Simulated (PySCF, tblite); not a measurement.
# BF3: metal-cation adducts

Aim: compute the metal-cation adducts of BF3 (`FB(F)F`).

Computed with tblite 0.8.0 and PySCF 2.14.0 and routines of our own; the level stands in each step. Atoms count from 0.

## 1. The system as given

4 atoms, charge 0, multiplicity 1; geometry from: start built from the parent or by distance geometry.

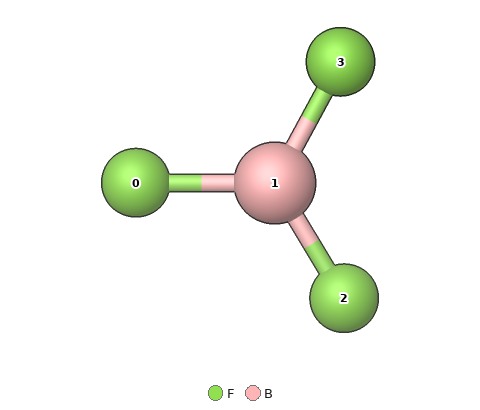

The starting geometry (fluorine green, boron pink).

## 2. Optimising the geometry with GFN2-xTB

What the job is given:

```
{"job": {"kind": "relax", "xc": "GFN2-xTB", "basis": "xTB"}, "charge": 0, "multiplicity": 1}
F      1.313700    -0.625400     0.062800
B     -0.009700    -0.005800    -0.045200
F     -1.185000    -0.803900    -0.045100
F     -0.098600     1.444600    -0.018200
```

The run is started by

```
OMP_NUM_THREADS=1 python redox_run.py task.json out
```

One launch serves the whole session: the jobs run in the order shown.

Standard output:

```text
step      E/eV     max force
  0    -422.62986    4.542
  1    -423.35962    3.352
  2    -423.21733    6.615
  3    -423.75342    1.487
  4    -423.79876    0.500
  5    -423.80374    0.094
  6    -423.80392    0.063
  7    -423.80405    0.045
  8    -423.80415    0.026
  9    -423.80416    0.008
```

Step by step: (the energy doesn't fall at every step)

```
step  energy from step 0 (eV)  largest force (eV/Å)
   0                   0.0000                4.5420
   1                  -0.7298                3.3520
   2                  -0.5875                6.6149
   3                  -1.1236                1.4871
   4                  -1.1689                0.5005
   5                  -1.1739                0.0942
   6                  -1.1741                0.0631
   7                  -1.1742                0.0447
   8                  -1.1743                0.0263
   9                  -1.1743                0.0076
```

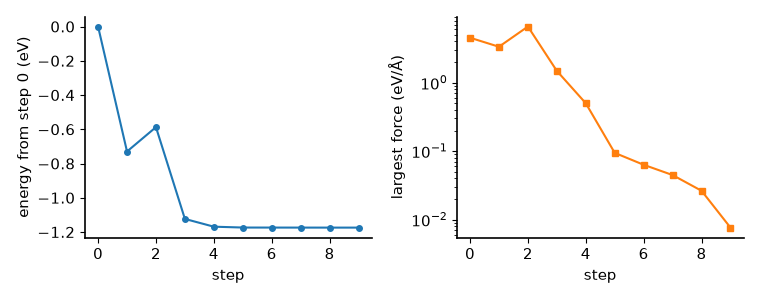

Energy and force, step by step.

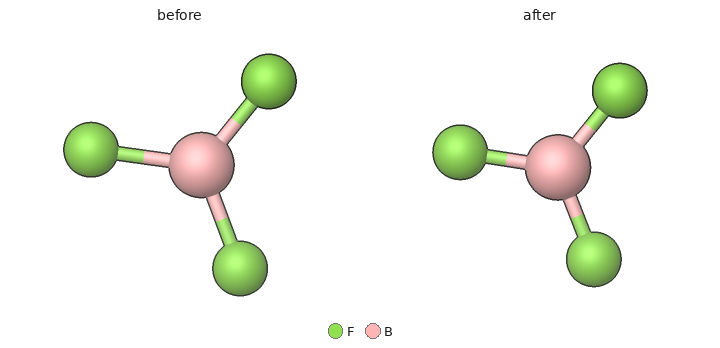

The geometry before (left) and after (right).

Distances of close pairs at the start and the end, largest changes first:

```
 bond  before (Å)  after (Å)  change (Å)
F0–B1       1.465      1.301      -0.165
B1–F3       1.453      1.300      -0.153
B1–F2       1.421      1.300      -0.120
```

The next job starts from the end point, and lists it.

## 3. Harmonic vibrations with GFN2-xTB

What the job is given:

```
{"job": {"kind": "ir", "xc": "GFN2-xTB", "basis": "xTB"}, "charge": 0, "multiplicity": 1}
F      1.174811    -0.563352     0.044905
B      0.005117     0.002333    -0.011412
F     -1.069634    -0.728676    -0.051565
F     -0.089827     1.299241    -0.027636
```

Standard output:

```text
mode    cm-1     km/mol
  1     403.6     28.19
  2     403.7     28.20
  3     515.8    174.82
  4     865.3      0.00
  5    1397.1    536.54
  6    1397.4    536.49
ZPE 29.805  H(298)-E 42.086  G(298)-E -34.747 kJ/mol  S 257.70 J/(mol K)
```

The strongest bands and the atoms that carry them (share of the mass-weighted mode):

```
cm⁻¹  km/mol                               atoms
 404    28.2  F0 34 %, F2 34 %, F3 21 %, B1 10 %
 404    28.2  F3 39 %, F2 26 %, F0 25 %, B1 10 %
 516   174.8                             B1 84 %
1397   536.5           B1 74 %, F0 16 %, F3 10 %
1397   536.5                    B1 74 %, F2 17 %
```

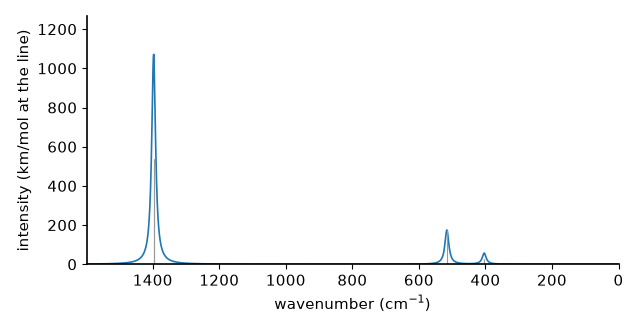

The infrared spectrum from these modes, unscaled. Lines are broadened to a width of 14 cm⁻¹ (Lorentzian).

## 4. Optimising the geometry at PBE0-D3(BJ)/def2-SVP

What the job is given:

```
{"job": {"xc": "PBE0", "basis": "def2-SVP", "d3": "d3bj", "grid": 1, "kind": "geom"}, "charge": 0, "multiplicity": 1}
F      1.174811    -0.563352     0.044905
B      0.005117     0.002333    -0.011412
F     -1.069634    -0.728676    -0.051565
F     -0.089827     1.299241    -0.027636
```

Standard output:

```text
step   0  E = -323.99425642  max force = 0.011156
step   1  E = -323.99458025  max force = 0.001207
step   2  E = -323.99460086  max force = 0.000319
step   3  E = -323.99431555  max force = 0.010945
step   4  E = -323.99465161  max force = 0.004914
step   5  E = -323.99467880  max force = 0.001467
step   6  E = -323.99465151  max force = 0.000307
step   7  E = -323.99468083  max force = 0.000669
step   8  E = -323.99467768  max force = 0.000357
step   9  E = -323.99468189  max force = 0.000372
optimisation converged
```

It took 6.8 s on 1 thread of Arm Neoverse V1, shared host.

Step by step: (the energy doesn't fall at every step)

```
step  energy from step 0 (eV)  largest force component (eV/Å)
   0                   0.0000                          0.5737
   1                  -0.0088                          0.0621
   2                  -0.0094                          0.0164
   3                  -0.0016                          0.5628
   4                  -0.0108                          0.2527
   5                  -0.0115                          0.0754
   6                  -0.0108                          0.0158
   7                  -0.0115                          0.0344
   8                  -0.0115                          0.0184
   9                  -0.0116                          0.0191
```

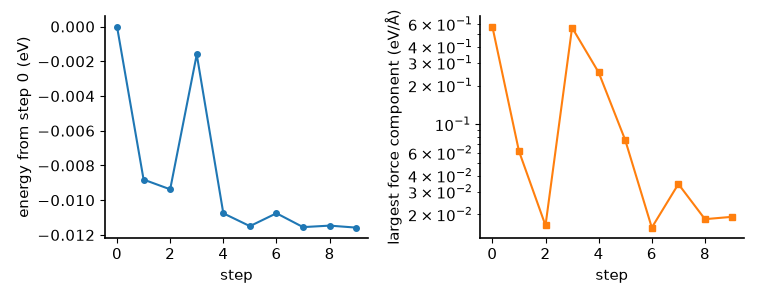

Energy and force, step by step.

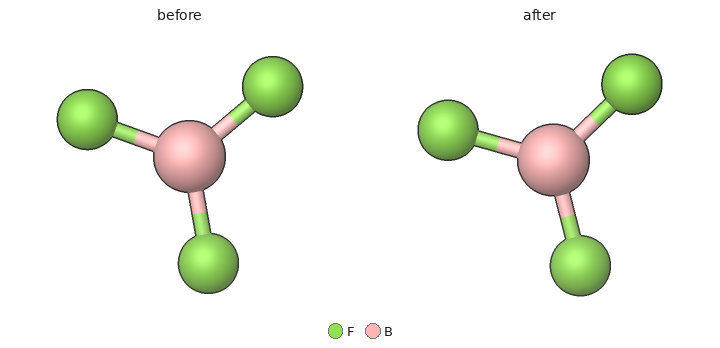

Before and after, at one scale.

Close pairs (by a distance rule), those that changed most:

```
 bond  before (Å)  after (Å)  change (Å)
B1–F2       1.300      1.310      +0.010
B1–F3       1.300      1.310      +0.010
F0–B1       1.301      1.309      +0.009
```

The final coordinates are the input of the step that follows.

```
                         at the end point                  value
  point group (found at 0.08 Å tolerance)                    D3h
rotational constants (GHz, main isotopes)  10.360, 10.313, 5.168
                        dipole moment (D)                   0.00
```

## 5. Harmonic vibrations (BF₃): PBE0-D3(BJ)/def2-SVP

What the job is given:

```
{"job": {"xc": "PBE0", "basis": "def2-SVP", "d3": "d3bj", "grid": 2, "kind": "hessian"}, "charge": 0, "multiplicity": 1}
F      1.221924    -0.478856     0.018150
B      0.004460     0.001995    -0.011357
F     -1.020021    -0.811910    -0.079170
F     -0.185593     1.297581     0.027077
```

Standard output:

```text
coarse grid: 4344 points
cycle   1  E = -323.8678113161  dE =  4.482e-01  |g| = 7.271e-01  |ddm| = 2.283e+00
cycle   2  E = -323.8102152443  dE =  5.760e-02  |g| = 9.623e-01  |ddm| = 1.011e+00
cycle   3  E = -323.9550728552  dE = -1.449e-01  |g| = 1.245e-02  |ddm| = 5.698e-01
cycle   4  E = -323.9550949131  dE = -2.206e-05  |g| = 3.374e-03  |ddm| = 1.094e-02
cycle   5  E = -323.9550968046  dE = -1.892e-06  |g| = 4.777e-04  |ddm| = 3.233e-03
final grid: 46024 points
cycle   6  E = -323.9946063962  dE = -4.424e-05  |g| = 1.263e-03  |ddm| = 1.321e-02
cycle   7  E = -323.9946064685  dE = -7.233e-08  |g| = 1.108e-03  |ddm| = 1.432e-03
cycle   8  E = -323.9946066435  dE = -1.749e-07  |g| = 3.327e-04  |ddm| = 7.522e-04
cycle   9  E = -323.9946066608  dE = -1.731e-08  |g| = 5.388e-05  |ddm| = 2.216e-04
cycle  10  E = -323.9946066612  dE = -4.458e-10  |g| = 1.208e-05  |ddm| = 4.171e-05
cycle  11  E = -323.9946066612  dE = -2.120e-11  |g| = 3.530e-06  |ddm| = 9.845e-06
converged SCF energy = -323.9946066612

mode    cm-1
  1     482.6
  2     483.5
  3     687.5
  4     898.4
  5    1506.7
  6    1508.1
ZPE 33.297  H(298)-E 44.934  G(298)-E -30.918 kJ/mol  S 254.41 J/(mol K)
```

Run time: 11 s. Hardware: 1 thread of Arm Neoverse V1, shared host; peak memory 0.74 GiB.

Zero-point energy 33.30 kJ/mol (xTB gave 29.80).

## 6. Single point (BF3): wB97X-D3(BJ)/def2-TZVP

Geometry: PBE0-D3(BJ)/def2-SVP.

What the job is given:

```
{"job": {"kind": "sp", "xc": "wB97X", "basis": "def2-TZVP", "d3": "d3bj", "grid": 2}, "charge": 0, "multiplicity": 1}
F      1.221924    -0.478856     0.018150
B      0.004460     0.001995    -0.011357
F     -1.020021    -0.811910    -0.079170
F     -0.185593     1.297581     0.027077
```

Standard output:

```text
coarse grid: 4344 points
cycle   1  E = -324.6301355860  dE =  4.987e-01  |g| = 7.726e-01  |ddm| = 1.637e+00
cycle   2  E = -324.6503166303  dE = -2.018e-02  |g| = 7.912e-01  |ddm| = 6.340e-01
cycle   3  E = -324.7304832826  dE = -8.017e-02  |g| = 3.921e-02  |ddm| = 2.693e-01
cycle   4  E = -324.7307960066  dE = -3.127e-04  |g| = 1.084e-02  |ddm| = 3.016e-02
cycle   5  E = -324.7308286354  dE = -3.263e-05  |g| = 1.019e-03  |ddm| = 1.059e-02
cycle   6  E = -324.7308292879  dE = -6.525e-07  |g| = 2.848e-04  |ddm| = 1.444e-03
final grid: 46024 points
cycle   7  E = -324.7367306903  dE = -1.319e-04  |g| = 1.065e-02  |ddm| = 3.417e-02
cycle   8  E = -324.7367312005  dE = -5.101e-07  |g| = 1.020e-02  |ddm| = 7.152e-03
cycle   9  E = -324.7367437533  dE = -1.255e-05  |g| = 3.130e-04  |ddm| = 3.298e-03
cycle  10  E = -324.7367437686  dE = -1.527e-08  |g| = 7.011e-05  |ddm| = 2.025e-04
cycle  11  E = -324.7367437693  dE = -7.369e-10  |g| = 2.184e-05  |ddm| = 4.917e-05
converged SCF energy = -324.7367437693
```

Wall time 2.8 s (1 thread of Arm Neoverse V1, shared host).

## 7. Optimising the geometry with GFN2-xTB

This step treats CuBF₃+, `FB(F)F.[Cu+]`.

What the job is given:

```
{"job": {"kind": "relax", "xc": "GFN2-xTB", "basis": "xTB"}, "charge": 1, "multiplicity": 1}
F      1.238200    -0.485000     0.012900
B     -0.006300     0.010600    -0.034400
F     -1.002600    -0.819500    -0.076000
F     -0.188100     1.312200     0.006500
Cu     2.983900    -1.375100     0.190700
```

Standard output:

```text
step      E/eV     max force
  0    -516.59577    2.104
  1    -516.65123    0.337
  2    -516.65571    0.296
  3    -516.66477    0.262
  4    -516.66706    0.105
  5    -516.66773    0.081
  6    -516.66835    0.097
  7    -516.66908    0.116
  8    -516.66970    0.091
  9    -516.66996    0.047
 10    -516.67001    0.021
 11    -516.67003    0.021
 12    -516.67006    0.034
 13    -516.67015    0.057
 14    -516.67034    0.084
 15    -516.67065    0.093
 16    -516.67089    0.060
 17    -516.67099    0.028
 18    -516.67104    0.020
 19    -516.67106    0.020
 20    -516.67108    0.015
 21    -516.67109    0.010
```

The steps of the relaxation:

```
step  energy from step 0 (eV)  largest force (eV/Å)
   0                   0.0000                2.1036
   1                  -0.0555                0.3367
   2                  -0.0599                0.2962
   3                  -0.0690                0.2617
   4                  -0.0713                0.1055
   5                  -0.0720                0.0810
   6                  -0.0726                0.0971
   7                  -0.0733                0.1160
   8                  -0.0739                0.0907
   9                  -0.0742                0.0471
  10                  -0.0742                0.0214
  11                  -0.0743                0.0209
  12                  -0.0743                0.0336
  13                  -0.0744                0.0565
  14                  -0.0746                0.0842
  15                  -0.0749                0.0928
  16                  -0.0751                0.0597
  17                  -0.0752                0.0276
  18                  -0.0753                0.0199
  19                  -0.0753                0.0202
  20                  -0.0753                0.0152
  21                  -0.0753                0.0099
```

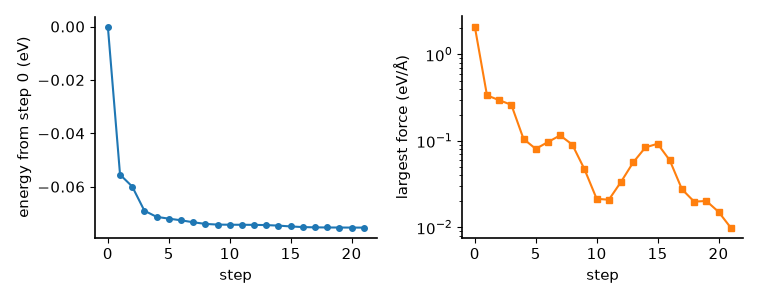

Energy and force, step by step.

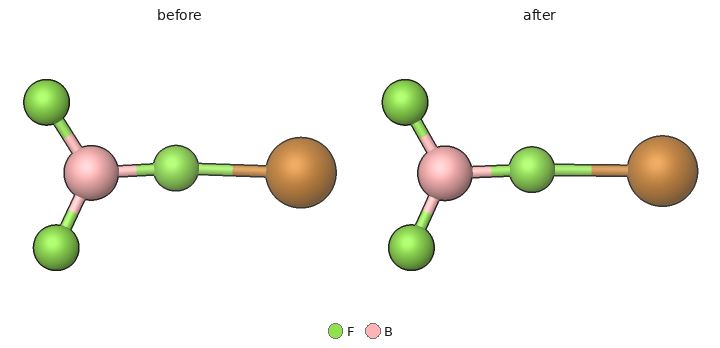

The geometry before (left) and after (right).

Distances of close pairs at the start and the end, largest changes first:

```
  bond  before (Å)  after (Å)  change (Å)
F0–Cu4       1.968      2.063      +0.095
 B1–F3       1.315      1.278      -0.037
 F0–B1       1.340      1.370      +0.029
 B1–F2       1.297      1.279      -0.019
```

The final coordinates are the input of the step that follows.

## 8. Harmonic vibrations with GFN2-xTB

What the job is given:

```
{"job": {"kind": "ir", "xc": "GFN2-xTB", "basis": "xTB"}, "charge": 1, "multiplicity": 1}
F      1.204758    -0.495543     0.067445
B     -0.058065     0.027694    -0.019740
F     -1.023355    -0.807086    -0.098117
F     -0.162263     1.301186    -0.016566
Cu     3.064022    -1.383036     0.166697
```

Standard output:

```text
mode    cm-1     km/mol
  1      39.8      0.90
  2      73.1      0.67
  3     156.7     22.14
  4     400.4     28.73
  5     409.8     12.10
  6     503.7    154.92
  7     799.6    131.72
  8    1205.7    506.93
  9    1558.5    520.78
ZPE 30.787  H(298)-E 49.117  G(298)-E -51.511 kJ/mol  S 337.51 J/(mol K)
```

The strongest bands and the atoms that carry them (share of the mass-weighted mode):

```
cm⁻¹  km/mol                                atoms
  40     0.9  F0 43 %, F2 24 %, F3 20 %, Cu4 11 %
 157    22.1           Cu4 51 %, F3 19 %, F2 15 %
 400    28.7            F0 42 %, F2 25 %, F3 24 %
 410    12.1   F3 30 %, F2 29 %, F0 27 %, B1 13 %
 504   154.9                              B1 83 %
 800   131.7            F0 46 %, F3 22 %, F2 22 %
1206   506.9            B1 63 %, F2 17 %, F3 16 %
1558   520.8            B1 74 %, F3 13 %, F2 13 %
```

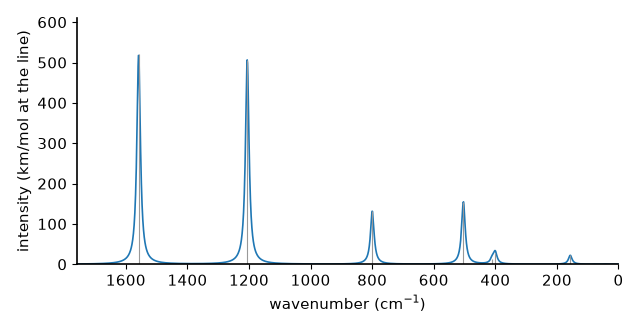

The infrared spectrum from these modes, unscaled. Lines are broadened to a width of 14 cm⁻¹ (Lorentzian).

(Continued in part 2 of 3.)
